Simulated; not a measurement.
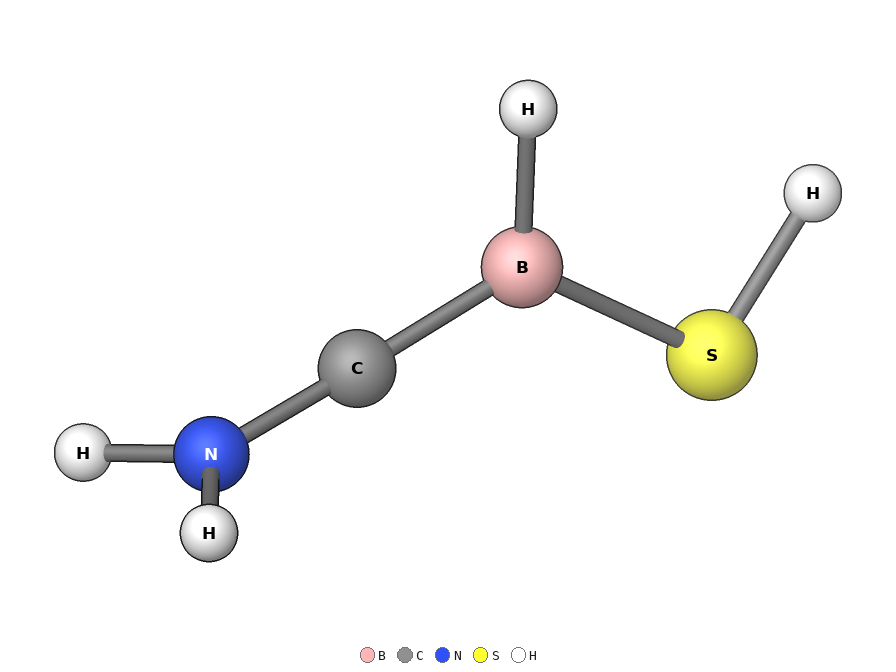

Ball-and-stick drawing of a structure. Every bond is drawn as one stick, whatever its order.

The computed structure is the end point of a PBE-D4/def2-SVP optimisation. No frequency run is at hand to confirm it as a minimum.

Identify the structure.

The molecule is CH₄BNS. Coordination: 1 B trigonal planar; 1 C linear; 1 N trigonal planar; 1 S bent.

Timing: the calculation behind this (8 atoms in its input) took 37 s of wall time on 2 threads of Arm Neoverse V2. The host was shared with other jobs. The program was a development build.
